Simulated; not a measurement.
# Te4 (+2): geometry and frequencies at several levels

Wanted for Te4 (+2): geometry and frequencies at several levels. Charge +2.

Program: an electronic-structure code. Level of theory: the levels named in each step. These are calculated values, not measurements.

### 1 The system as given

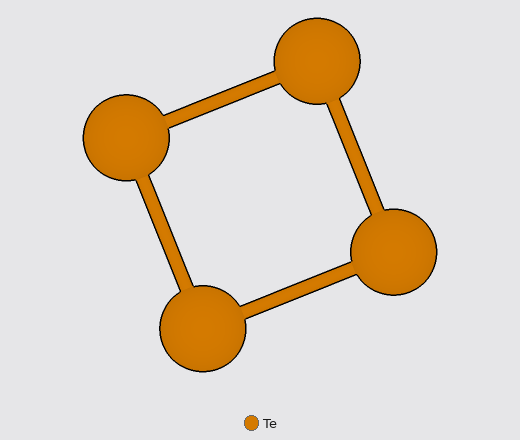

The starting structure, seen from a chosen angle (tellurium orange).

As a file:

```xyz
4

Te    0.3848   -1.8847    0.1103
Te    1.7686    0.3992    0.6520
Te   -0.3848    1.8847   -0.1103
Te   -1.7686   -0.3992   -0.6520
```

### 2 A rough first relaxation, PBE-D4/def2-SVP

This run stands in another session on the same molecule. It ended at:

```xyz
4

Te    0.3880   -1.9006    0.1113
Te    1.7835    0.4026    0.6575
Te   -0.3880    1.9006   -0.1113
Te   -1.7835   -0.4026   -0.6575
```

### 3 Relaxation, HF/def2-SVP

The input, input.yaml:

```yaml
crystal:
  periodic: [false, false, false]
  atoms:
    - { symbol: Te, position_ang: [0.38802512, -1.90057505, 0.11126049] }
    - { symbol: Te, position_ang: [1.78346974, 0.4026081, 0.65749028] }
    - { symbol: Te, position_ang: [-0.38802512, 1.90057505, -0.11126049] }
    - { symbol: Te, position_ang: [-1.78346974, -0.4026081, -0.65749028] }
total_charge: 2
basis:
  gaussian: { orbitals: def2-SVP }
hamiltonian:
  xc: hf
relax:
  f_tol: 0.002
  max_steps: 150
```

Launch:

```
$ dft run input.yaml --threads 2 --pin off --max-ram 5120MiB --backend cpu --events-out ev --progress --plain --runs-dir out
```

Standard output, cut to the lines that bear on the results:

```text
Warning: RAYON_NUM_THREADS=2 ignored (pool sized by the plan → 2); use --threads N
[...]
Functional definition: HF
[...]
1516 factors; integrals over basis functions are off by at most 1.2e-4 eV
[...]
mean field -29043.94903519 eV, -1067.3454403474 hartree, gradient 5.1e-5 eV, S^2 0.000000; 0 other end points of the search recorded, 0 dependent functions left out
[...]
reference -29043.94903519 eV, -1067.3454403474 hartree; 47, 47 occupied and 57, 57 virtual orbitals, 1516 factors
relax step   1: F+E_penalty+E_count = -29043.94903519 eV  Δ(F+E_penalty+E_count) = +0.000e0 eV  max|allowed force component| = 1.003e0 eV/Å  Δτ_max = 0.0000 Å  (48 SCF iters, accepted)
[...]
relax step   4: F+E_penalty+E_count = -29044.04612664 eV  Δ(F+E_penalty+E_count) = -3.133e-4 eV  max|allowed force component| = 4.161e-3 eV/Å  Δτ_max = 0.0023 Å  (46 SCF iters, accepted)
[...]
relax step   5: F+E_penalty+E_count = -29044.04612798 eV  Δ(F+E_penalty+E_count) = -1.339e-6 eV  max|allowed force component| = 1.054e-3 eV/Å  Δτ_max = 0.0002 Å  (45 SCF iters, accepted)
1516 factors; integrals over basis functions are off by at most 1.1e-4 eV
[...]
mean field -29044.04612798 eV, -1067.3490084417 hartree, gradient 1.4e-5 eV, S^2 0.000000; 1 other end points of the search recorded, 0 dependent functions left out
[...]
reference -29044.04612798 eV, -1067.3490084417 hartree; 47, 47 occupied and 57, 57 virtual orbitals, 1516 factors
Total energy: -29044.04612798 eV, -1067.3490084417 hartree
Atom 0 at     0.378936    -1.856056     0.108654 Å, force    -0.000131     0.000642    -0.000038 eV/Å
Atom 1 at     1.741748     0.393189     0.642109 Å, force    -0.001054    -0.000238    -0.000389 eV/Å
Atom 2 at    -0.378936     1.856056    -0.108654 Å, force     0.000131    -0.000642     0.000038 eV/Å
Atom 3 at    -1.741748    -0.393189    -0.642109 Å, force     0.001054     0.000238     0.000389 eV/Å
Dipole moment:     0.000000     0.000000     0.000000 e Å
```

It took 41 s on 2 threads of Intel Xeon at 2.70GHz, shared host; peak memory 0.35 GiB.

Step by step:

| step | energy from step 1 (eV) | largest force component (eV/Å) |
| --- | --- | --- |
| 1 | 0.0000 | 1.0030 |
| 2 | 0.4579 | 3.0744 |
| 3 | -0.0968 | 0.0619 |
| 4 | -0.0971 | 0.0042 |
| 5 | -0.0971 | 0.0011 |

Step 1 is the start. Step 2 was tried and not accepted.

Before: Bond lengths: Te1–Te2 2.748 Å, Te2–Te3 2.748 Å, Te1–Te4 2.748 Å, Te3–Te4 2.748 Å. Angles: Te1–Te2–Te3 90.0°, Te2–Te1–Te4 90.0°, Te2–Te3–Te4 90.0°, Te1–Te4–Te3 90.0°.

After: Bond lengths: Te1–Te2 2.683 Å, Te2–Te3 2.683 Å, Te1–Te4 2.683 Å, Te3–Te4 2.683 Å. Angles: Te1–Te2–Te3 90.0°, Te2–Te1–Te4 90.0°, Te2–Te3–Te4 90.0°, Te1–Te4–Te3 90.0°.

### 4 Frequencies, HF/def2-SVP

The input, input.yaml:

```yaml
crystal:
  periodic: [false, false, false]
  atoms:
    - { symbol: Te, position_ang: [0.3789363, -1.85605571, 0.10865443] }
    - { symbol: Te, position_ang: [1.74174847, 0.39318941, 0.6421094] }
    - { symbol: Te, position_ang: [-0.3789363, 1.85605571, -0.10865443] }
    - { symbol: Te, position_ang: [-1.74174847, -0.39318941, -0.6421094] }
total_charge: 2
basis:
  gaussian: { orbitals: def2-SVP }
hamiltonian:
  xc: hf
phonons: {}
```

Launch:

```
$ dft run input.yaml --threads 2 --pin off --max-ram 5120MiB --backend cpu --events-out ev --progress --plain --runs-dir out
```

Standard output, cut to the lines that bear on the results:

```text
Warning: RAYON_NUM_THREADS=2 ignored (pool sized by the plan → 2); use --threads N
[...]
[... 1 set-up line as earlier in the session ...]
[...]
1516 factors; integrals over basis functions are off by at most 1.1e-4 eV
[...]
mean field -29044.04612791 eV, -1067.3490084392 hartree, gradient 5.1e-5 eV, S^2 0.000000; 0 other end points of the search recorded, 0 dependent functions left out
[...]
reference -29044.04612791 eV, -1067.3490084392 hartree; 47, 47 occupied and 57, 57 virtual orbitals, 1516 factors
[...]
1516 factors; integrals over basis functions are off by at most 1.1e-4 eV
[...]
mean field -29044.04610124 eV, -1067.3490074592 hartree, gradient 9.7e-6 eV, S^2 0.000000; 0 other end points of the search recorded, 0 dependent functions left out
[...]
reference -29044.04610124 eV, -1067.3490074592 hartree; 47, 47 occupied and 57, 57 virtual orbitals, 1516 factors
[...]
reference -29044.04610053 eV, -1067.3490074331 hartree; 47, 47 occupied and 57, 57 virtual orbitals, 1516 factors
[...]
1516 factors; integrals over basis functions are off by at most 1.1e-4 eV
mean field -29044.04610342 eV, -1067.3490075392 hartree, gradient 9.7e-6 eV, S^2 0.000000; 0 other end points of the search recorded, 0 dependent functions left out
[...]
reference -29044.04610342 eV, -1067.3490075392 hartree; 47, 47 occupied and 57, 57 virtual orbitals, 1516 factors
Total energy: -29044.04612791 eV, -1067.3490084392 hartree
Atom 0 at     0.378936    -1.856056     0.108654 Å, force    -0.000131     0.000640    -0.000037 eV/Å
Atom 1 at     1.741748     0.393189     0.642109 Å, force    -0.001052    -0.000238    -0.000388 eV/Å
Atom 2 at    -0.378936     1.856056    -0.108654 Å, force     0.000131    -0.000640     0.000037 eV/Å
Atom 3 at    -1.741748    -0.393189    -0.642109 Å, force     0.001052     0.000238     0.000388 eV/Å
Dipole moment:     0.000000    -0.000000     0.000000 e Å
Vibrations: 63.82 126.52 199.79 199.79 232.35 244.01 cm⁻¹, zero-point energy 0.066100 eV
```

Run time: 29 s. Hardware: 2 threads of Intel Xeon at 2.70GHz, shared host; peak memory 0.34 GiB.

Harmonic frequencies (cm⁻¹; negative: imaginary): 64, 127, 200, 200, 232, 244.

### 5 Relaxation, LDA/def2-SVP

The input, input.yaml:

```yaml
crystal:
  periodic: [false, false, false]
  atoms:
    - { symbol: Te, position_ang: [0.38802512, -1.90057505, 0.11126049] }
    - { symbol: Te, position_ang: [1.78346974, 0.4026081, 0.65749028] }
    - { symbol: Te, position_ang: [-0.38802512, 1.90057505, -0.11126049] }
    - { symbol: Te, position_ang: [-1.78346974, -0.4026081, -0.65749028] }
total_charge: 2
basis:
  gaussian: { orbitals: def2-SVP }
hamiltonian:
  xc: lda
relax:
  f_tol: 0.002
  max_steps: 150
```

Launch:

```
$ dft run input.yaml --threads 2 --pin off --max-ram 5120MiB --backend cpu --events-out ev --progress --plain --runs-dir out
```

Standard output, cut to the lines that bear on the results:

```text
Warning: RAYON_NUM_THREADS=2 ignored (pool sized by the plan → 2); use --threads N
[...]
Functional definition: SPW92
[...]
1280 factors; their error is unknown
[...]
mean field -29114.35593773 eV, -1069.9328462923 hartree, gradient 2.5e-6 eV, S^2 0.000000; 0 other end points of the search recorded, 0 dependent functions left out
[...]
reference -29114.35596645 eV, -1069.9328473476 hartree; 47, 47 occupied and 57, 57 virtual orbitals, 1280 factors
relax step   1: F+E_penalty+E_count = -29114.35593773 eV  Δ(F+E_penalty+E_count) = +0.000e0 eV  max|allowed force component| = 4.809e-1 eV/Å  Δτ_max = 0.0000 Å  (28 SCF iters, accepted)
[...]
relax step   3: F+E_penalty+E_count = -29114.38138822 eV  Δ(F+E_penalty+E_count) = -2.545e-2 eV  max|allowed force component| = 5.748e-2 eV/Å  Δτ_max = 0.0228 Å  (29 SCF iters, accepted)
[...]
relax step   4: F+E_penalty+E_count = -29114.38172795 eV  Δ(F+E_penalty+E_count) = -3.397e-4 eV  max|allowed force component| = 1.496e-3 eV/Å  Δτ_max = 0.0029 Å  (31 SCF iters, accepted)
1280 factors; their error is unknown
mean field -29114.38172795 eV, -1069.9337940654 hartree, gradient 1.2e-5 eV, S^2 0.000000; 1 other end points of the search recorded, 0 dependent functions left out
[...]
reference -29114.38175655 eV, -1069.9337951165 hartree; 47, 47 occupied and 57, 57 virtual orbitals, 1280 factors
Total energy: -29114.38175655 eV, -1069.9337951165 hartree
Atom 0 at     0.382910    -1.875523     0.109794 Å, force    -0.000233     0.001139    -0.000067 eV/Å
Atom 1 at     1.760056     0.397322     0.648859 Å, force    -0.001496    -0.000338    -0.000552 eV/Å
Atom 2 at    -0.382910     1.875523    -0.109794 Å, force     0.000233    -0.001139     0.000067 eV/Å
Atom 3 at    -1.760056    -0.397322    -0.648859 Å, force     0.001496     0.000338     0.000552 eV/Å
Dipole moment:     0.000000    -0.000000    -0.000000 e Å
```

It took 10 s on 2 threads of Intel Xeon at 2.70GHz, shared host; peak memory 0.17 GiB.

Step by step:

| step | E - E(step 1) (eV) | largest force component (eV/Å) |
| --- | --- | --- |
| 1 | 0.0000 | 0.4809 |
| 2 | 0.0535 | 0.9542 |
| 3 | -0.0255 | 0.0575 |
| 4 | -0.0258 | 0.0015 |

Step 1 is the start. Step 2 was tried and not accepted.

Before: Bond lengths: Te1–Te2 2.748 Å, Te2–Te3 2.748 Å, Te1–Te4 2.748 Å, Te3–Te4 2.748 Å. Angles: Te1–Te2–Te3 90.0°, Te2–Te1–Te4 90.0°, Te2–Te3–Te4 90.0°, Te1–Te4–Te3 90.0°.

After: Bond lengths: Te1–Te2 2.712 Å, Te2–Te3 2.712 Å, Te1–Te4 2.712 Å, Te3–Te4 2.712 Å. Angles: Te1–Te2–Te3 90.0°, Te2–Te1–Te4 90.0°, Te2–Te3–Te4 90.0°, Te1–Te4–Te3 90.0°.

### 6 Frequencies, LDA/def2-SVP

The input, input.yaml:

```yaml
crystal:
  periodic: [false, false, false]
  atoms:
    - { symbol: Te, position_ang: [0.38291045, -1.87552264, 0.10979394] }
    - { symbol: Te, position_ang: [1.76005571, 0.39732243, 0.64885851] }
    - { symbol: Te, position_ang: [-0.38291045, 1.87552264, -0.10979394] }
    - { symbol: Te, position_ang: [-1.76005571, -0.39732243, -0.64885851] }
total_charge: 2
basis:
  gaussian: { orbitals: def2-SVP }
hamiltonian:
  xc: lda
phonons: {}
```

Launch:

```
$ dft run input.yaml --threads 2 --pin off --max-ram 5120MiB --backend cpu --events-out ev --progress --plain --runs-dir out
```

Standard output, cut to the lines that bear on the results:

```text
Warning: RAYON_NUM_THREADS=2 ignored (pool sized by the plan → 2); use --threads N
[...]
[... 1 set-up line as earlier in the session ...]
[...]
1280 factors; their error is unknown
[...]
mean field -29114.38172795 eV, -1069.9337940654 hartree, gradient 3.0e-6 eV, S^2 0.000000; 0 other end points of the search recorded, 0 dependent functions left out
[...]
reference -29114.38175655 eV, -1069.9337951165 hartree; 47, 47 occupied and 57, 57 virtual orbitals, 1280 factors
[...]
1280 factors; their error is unknown
[...]
mean field -29114.38170404 eV, -1069.9337931869 hartree, gradient 1.5e-6 eV, S^2 0.000000; 0 other end points of the search recorded, 0 dependent functions left out
[...]
reference -29114.38173265 eV, -1069.9337942381 hartree; 47, 47 occupied and 57, 57 virtual orbitals, 1280 factors
[...]
1280 factors; their error is unknown
[...]
reference -29114.38173198 eV, -1069.9337942134 hartree; 47, 47 occupied and 57, 57 virtual orbitals, 1280 factors
[...]
1280 factors; their error is unknown
mean field -29114.38170794 eV, -1069.9337933300 hartree, gradient 1.4e-6 eV, S^2 0.000000; 0 other end points of the search recorded, 0 dependent functions left out
[...]
reference -29114.38173654 eV, -1069.9337943811 hartree; 47, 47 occupied and 57, 57 virtual orbitals, 1280 factors
Total energy: -29114.38175655 eV, -1069.9337951165 hartree
Atom 0 at     0.382910    -1.875523     0.109794 Å, force    -0.000233     0.001140    -0.000067 eV/Å
Atom 1 at     1.760056     0.397322     0.648859 Å, force    -0.001496    -0.000338    -0.000552 eV/Å
Atom 2 at    -0.382910     1.875523    -0.109794 Å, force     0.000233    -0.001140     0.000067 eV/Å
Atom 3 at    -1.760056    -0.397322    -0.648859 Å, force     0.001496     0.000338     0.000552 eV/Å
Dipole moment:    -0.000000    -0.000000    -0.000000 e Å
Vibrations: 63.45 95.31 196.90 196.90 209.30 219.03 cm⁻¹, zero-point energy 0.060807 eV
```

Wall time 7 s (2 threads of Intel Xeon at 2.70GHz, shared host); peak memory 0.17 GiB.

Harmonic frequencies (cm⁻¹; negative: imaginary): 63, 95, 197, 197, 209, 219.

### 7 Relaxation, PBE-D4/def2-SVP

The input, input.yaml:

```yaml
crystal:
  periodic: [false, false, false]
  atoms:
    - { symbol: Te, position_ang: [0.38802512, -1.90057505, 0.11126049] }
    - { symbol: Te, position_ang: [1.78346974, 0.4026081, 0.65749028] }
    - { symbol: Te, position_ang: [-0.38802512, 1.90057505, -0.11126049] }
    - { symbol: Te, position_ang: [-1.78346974, -0.4026081, -0.65749028] }
total_charge: 2
basis:
  gaussian: { orbitals: def2-SVP }
hamiltonian:
  xc: pbe
  dispersion: d4
relax:
  f_tol: 0.002
  max_steps: 150
```

Launch:

```
$ dft run input.yaml --threads 2 --pin off --max-ram 5120MiB --backend cpu --events-out ev --progress --plain --runs-dir out
```

Standard output, cut to the lines that bear on the results:

```text
Warning: RAYON_NUM_THREADS=2 ignored (pool sized by the plan → 2); use --threads N
[...]
Functional definition: PBE
[...]
1280 factors; their error is unknown
[...]
mean field -29155.89400673 eV, -1071.4593421726 hartree, gradient 1.9e-6 eV, S^2 0.000000; 0 other end points of the search recorded, 0 dependent functions left out
[...]
reference -29155.89403706 eV, -1071.4593432870 hartree; 47, 47 occupied and 57, 57 virtual orbitals, 1280 factors
relax step   1: F+E_penalty+E_count = -29156.20122824 eV  Δ(F+E_penalty+E_count) = +0.000e0 eV  max|allowed force component| = 1.990e-2 eV/Å  Δτ_max = 0.0000 Å  (28 SCF iters, accepted)
[...]
relax step   2: F+E_penalty+E_count = -29156.20115961 eV  Δ(F+E_penalty+E_count) = +6.863e-5 eV  max|allowed force component| = 3.194e-2 eV/Å  Δτ_max = 0.0028 Å  (30 SCF iters, rejected (line search))
[...]
relax step   3: F+E_penalty+E_count = -29156.20127239 eV  Δ(F+E_penalty+E_count) = -4.415e-5 eV  max|allowed force component| = 1.352e-4 eV/Å  Δτ_max = 0.0011 Å  (22 SCF iters, accepted)
1280 factors; their error is unknown
[...]
mean field -29155.89394996 eV, -1071.4593400864 hartree, gradient 1.1e-5 eV, S^2 0.000000; 1 other end points of the search recorded, 0 dependent functions left out
[...]
reference -29155.89398028 eV, -1071.4593412007 hartree; 47, 47 occupied and 57, 57 virtual orbitals, 1280 factors
Total energy: -29156.20130271 eV, -1071.4706350916 hartree
Atom 0 at     0.387808    -1.899511     0.111198 Å, force    -0.000009     0.000042    -0.000002 eV/Å
Atom 1 at     1.782489     0.402387     0.657129 Å, force    -0.000135    -0.000031    -0.000050 eV/Å
Atom 2 at    -0.387808     1.899511    -0.111198 Å, force     0.000009    -0.000042     0.000002 eV/Å
Atom 3 at    -1.782489    -0.402387    -0.657129 Å, force     0.000135     0.000031     0.000050 eV/Å
Dipole moment:     0.000000     0.000000     0.000000 e Å
```

Run time: 11 s. Hardware: 2 threads of Intel Xeon at 2.70GHz, shared host; peak memory 0.18 GiB.

Relaxation path:

```
step  E - E(step 1) (eV)  largest force component (eV/Å)
   1              0.0000                          0.0199
   2              0.0001                          0.0319
   3              0.0000                          0.0001
```

Step 1 is the start. Step 2 was tried and not accepted.

Before: Bond lengths: Te1–Te2 2.748 Å, Te2–Te3 2.748 Å, Te1–Te4 2.748 Å, Te3–Te4 2.748 Å. Angles: Te1–Te2–Te3 90.0°, Te2–Te1–Te4 90.0°, Te2–Te3–Te4 90.0°, Te1–Te4–Te3 90.0°.

After: Bond lengths: Te1–Te2 2.746 Å, Te2–Te3 2.746 Å, Te1–Te4 2.746 Å, Te3–Te4 2.746 Å. Angles: Te1–Te2–Te3 90.0°, Te2–Te1–Te4 90.0°, Te2–Te3–Te4 90.0°, Te1–Te4–Te3 90.0°.

### 8 Frequencies, PBE-D4/def2-SVP

The input, input.yaml:

```yaml
crystal:
  periodic: [false, false, false]
  atoms:
    - { symbol: Te, position_ang: [0.38780795, -1.8995113, 0.11119822] }
    - { symbol: Te, position_ang: [1.78248893, 0.40238669, 0.6571287] }
    - { symbol: Te, position_ang: [-0.38780795, 1.8995113, -0.11119822] }
    - { symbol: Te, position_ang: [-1.78248893, -0.40238669, -0.6571287] }
total_charge: 2
basis:
  gaussian: { orbitals: def2-SVP }
hamiltonian:
  xc: pbe
  dispersion: d4
phonons: {}
```

Launch:

```
$ dft run input.yaml --threads 2 --pin off --max-ram 5120MiB --backend cpu --events-out ev --progress --plain --runs-dir out
```

Standard output, cut to the lines that bear on the results:

```text
Warning: RAYON_NUM_THREADS=2 ignored (pool sized by the plan → 2); use --threads N
[...]
[... 1 set-up line as earlier in the session ...]
[...]
1280 factors; their error is unknown
[...]
mean field -29155.89394996 eV, -1071.4593400864 hartree, gradient 2.1e-6 eV, S^2 0.000000; 0 other end points of the search recorded, 0 dependent functions left out
[...]
reference -29155.89398028 eV, -1071.4593412007 hartree; 47, 47 occupied and 57, 57 virtual orbitals, 1280 factors
[...]
1280 factors; their error is unknown
mean field -29155.89396323 eV, -1071.4593405739 hartree, gradient 1.5e-6 eV, S^2 0.000000; 0 other end points of the search recorded, 0 dependent functions left out
[...]
reference -29155.89399355 eV, -1071.4593416882 hartree; 47, 47 occupied and 57, 57 virtual orbitals, 1280 factors
[...]
1280 factors; their error is unknown
[...]
reference -29155.89399340 eV, -1071.4593416827 hartree; 47, 47 occupied and 57, 57 virtual orbitals, 1280 factors
[...]
1280 factors; their error is unknown
mean field -29155.89389588 eV, -1071.4593380990 hartree, gradient 1.4e-6 eV, S^2 0.000000; 0 other end points of the search recorded, 0 dependent functions left out
[...]
reference -29155.89392620 eV, -1071.4593392133 hartree; 47, 47 occupied and 57, 57 virtual orbitals, 1280 factors
Total energy: -29156.20130271 eV, -1071.4706350916 hartree
Atom 0 at     0.387808    -1.899511     0.111198 Å, force    -0.000009     0.000042    -0.000002 eV/Å
Atom 1 at     1.782489     0.402387     0.657129 Å, force    -0.000135    -0.000031    -0.000050 eV/Å
Atom 2 at    -0.387808     1.899511    -0.111198 Å, force     0.000009    -0.000042     0.000002 eV/Å
Atom 3 at    -1.782489    -0.402387    -0.657129 Å, force     0.000135     0.000031     0.000050 eV/Å
Dipole moment:    -0.000000    -0.000000    -0.000000 e Å
Vibrations: 60.56 94.38 188.70 188.70 200.41 209.69 cm⁻¹, zero-point energy 0.058424 eV
```

It took 11 s on 2 threads of Intel Xeon at 2.70GHz, shared host; peak memory 0.17 GiB.

Harmonic frequencies (cm⁻¹; negative: imaginary): 61, 94, 189, 189, 200, 210.

### 9 Geometries side by side

| level | Te1–Te2 (Å) | Te1–Te4 (Å) | Te2–Te3 (Å) | rotational constants (MHz) | highest frequency (cm⁻¹) | CPU time |
| --- | --- | --- | --- | --- | --- | --- |
| HF/def2-SVP | 2.6835 | 2.6835 | 2.6835 | 540.27, 540.24, 270.13 | 244 | 76 s |
| LDA/def2-SVP | 2.7116 | 2.7116 | 2.7116 | 529.12, 529.06, 264.54 | 219 | 19 s |
| PBE-D4/def2-SVP | 2.7463 | 2.7463 | 2.7463 | 515.84, 515.82, 257.91 | 210 | 20 s |

Constants are for the commonest isotopes at the equilibrium geometry; times are CPU times of the relaxations.

### 10 Results

| quantity | value |
| --- | --- |
| Te1–Te2 at PBE-D4/def2-SVP | 2.746 Å |
| Te1–Te4 at PBE-D4/def2-SVP | 2.746 Å |
| Te2–Te3 at PBE-D4/def2-SVP | 2.746 Å |
| frequencies at PBE-D4/def2-SVP | 61 to 210 cm⁻¹ |

The Te–Te distance spreads over 0.063 Å, from HF/def2-SVP (shortest) to PBE-D4/def2-SVP. No mode is imaginary, so the geometry is a minimum. Heavy atoms carry effective core potentials in def2 sets, and spin-orbit coupling is left out.
